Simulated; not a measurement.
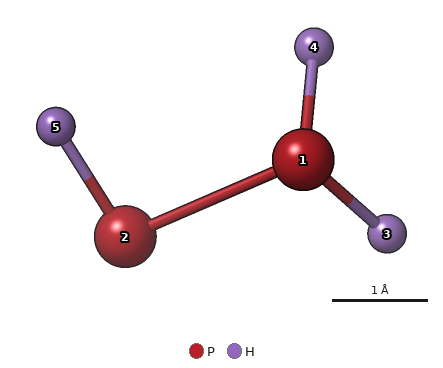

*The input geometry (ball-and-stick view, seen on its broad side; atoms are numbered from 1 in the order of the input).*

## Run report: P$_{2}$H$_{3}$, single-point calculation

System: P$_{2}$H$_{3}$, multiplicity 2.
Method: PBE/def2-TZVPP, UKS.

The geometry was optimised with r2SCAN/def2-SVP.

Input
```yaml
crystal:
  periodic: [false, false, false]
  atoms:
    - symbol: P
      position_ang: [0.340898, -1.018629, -0.015816]
    - symbol: P
      position_ang: [-0.203522, 1.093967, 0.221833]
    - symbol: H
      position_ang: [-0.592489, -1.541070, 0.928752]
    - symbol: H
      position_ang: [-0.445926, -1.343251, -1.165522]
    - symbol: H
      position_ang: [0.334640, 1.419384, -1.066247]
basis:
  gaussian: {orbitals: def2-TZVPP}
magnetization: {spin_polarized: true, initial_magnetization: 1}
hamiltonian: {xc: {name: PBE}}
```

Run as:
```bash
dft run input.yaml --threads 1 --pin off --max-ram 3480MiB --events-out events.jsonl --progress --plain --runs-dir runs
```

Log
```
Functional definition: PBE
  name "PBE"
  parameter kappa = 0.804
  parameter beta = 0.06672455060314922
  exchange = pbe_x(kappa = kappa, mu = beta*pi^2/3)
  correlation = pbe_c(beta = beta)
751 factors; their error is unknown
mean field evaluation 1: about -18616.1391 eV, gradient 1.2e1 eV
mean field evaluation 2: about -18616.3585 eV, gradient 1.2e1 eV
mean field evaluation 4: about -18617.2254 eV, gradient 1.1e0 eV
mean field evaluation 8: about -18617.2098 eV, gradient 3.7e-2 eV
mean field evaluation 16: about -18617.2098 eV, gradient 1.3e-5 eV
mean field -18617.20982024 eV, -684.1698416959 hartree, gradient 1.3e-5 eV, S^2 0.754718; 0 other end points of the search recorded, 0 dependent functions left out
reference -18617.20985475 eV, -684.1698429638 hartree; 17, 16 occupied and 109, 110 virtual orbitals, 751 factors
Total energy: -18617.20985475 eV, -684.1698429638 hartree
```

Key numbers

```csv
quantity,value
outcome,converged
total energy,−684.169843 hartree
basis functions,126
⟨S²⟩,0.755
SCF solution under orbital rotations,stable
hardware,"1 thread of Arm Neoverse V1, 24 GiB of memory available, shared host"
wall time,2.5 s
peak memory,0.14 GiB
```
